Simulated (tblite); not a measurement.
**Frequency calculation of C2H7FGaO (charge −1)**

System: C2H7FGaO, charge −1, SMILES C[O][GaH-]([CH3])[F].
Method: GFN2-xTB harmonic vibrations, gas phase (tblite 0.8.0).

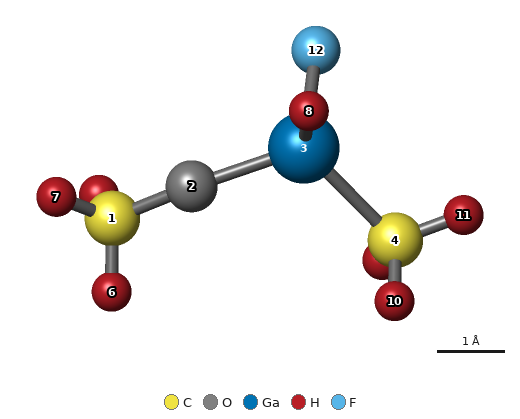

Fig. 1: The structure as given in the input (ball-and-stick view, seen at a tilt; atoms are numbered from 1 in the order of the input). Sticks mark near contacts.

Results in brief

| quantity | value |
| --- | --- |
| outcome | converged |
| total energy | −494.4500 eV |
| zero-point energy | 50.5510 kcal/mol |
| hardware | 1 CPU thread, shared host |
| peak memory | 0.31 GiB |

Input
```
{"job": {"kind": "ir", "xc": "GFN2-xTB", "basis": "xTB"}, "charge": -1, "multiplicity": 1}
C     -2.146822    -0.424805     0.373415
O     -1.051506     0.275249    -0.089358
Ga     0.566050     0.620872    -0.760716
C      2.111074    -0.091339     0.388347
H     -2.283981    -1.381261    -0.151613
H     -2.058854    -0.647347     1.449842
H     -3.068077     0.165024     0.232380
H      0.459927     2.146581    -1.037123
H      2.037288    -1.179268     0.500730
H      2.123521     0.327953     1.399442
H      3.093125     0.111110    -0.048286
F      0.716547    -0.144014    -2.412175
```

The first line tells a small driver script what to run in tblite; the rest is the geometry in Å.

Command:
```bash
OMP_NUM_THREADS=1 python <driver script> task.json out
```

The program's output
```
mode    cm-1     km/mol
  1      43.7      0.28
  2      57.0      0.21
  3      70.8      4.24
  4      75.2      4.44
  5     126.0      1.81
  6     152.3     14.97
  7     168.9     19.37
  8     365.7     64.89
  9     384.0    115.27
 10     475.1     83.79
 11     518.0    127.62
 12     556.5     22.14
 13     626.5    202.87
 14     667.5    191.05
 15    1108.7    244.32
 16    1153.3      2.60
 17    1158.0      0.69
 18    1315.8      9.70
 19    1432.3     22.16
 20    1500.7      2.80
 21    1505.1      7.06
 22    1510.5      1.85
 23    1511.5      1.05
 24    1635.6    498.33
 25    2798.4    141.83
 26    2815.7    131.22
 27    2862.8    130.63
 28    2904.2    103.62
 29    2920.9    109.58
 30    2940.0     60.50
ZPE 211.505  H(298)-E 239.445  G(298)-E 121.054 kJ/mol  S 397.09 J/(mol K)
```

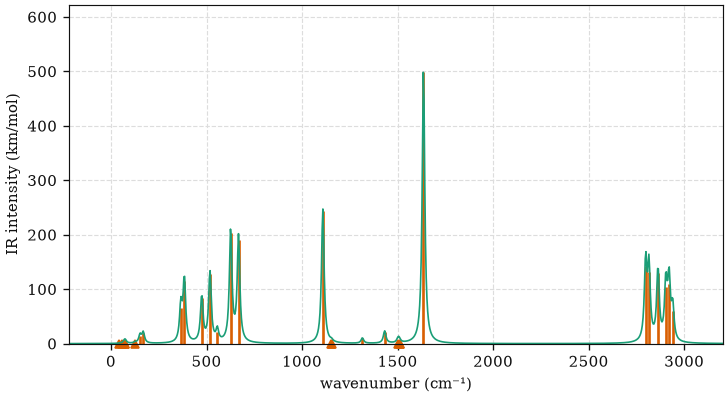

Fig. 2: Harmonic infrared spectrum, unscaled: sticks (degenerate modes added up, dark ones marked on the axis) with a Lorentzian envelope of 16 cm⁻¹ full width, scaled to the tallest stick. 30 modes from 44 to 2940 cm⁻¹, none imaginary. The strongest line is at 1636 cm⁻¹ (498 km/mol).

Run time: the GFN2-xTB harmonic vibrations run behind this (12 atoms in its input) took 0.22 s (wall time) on one thread of Arm Neoverse V2. The machine was shared with other jobs, which can slow a run.
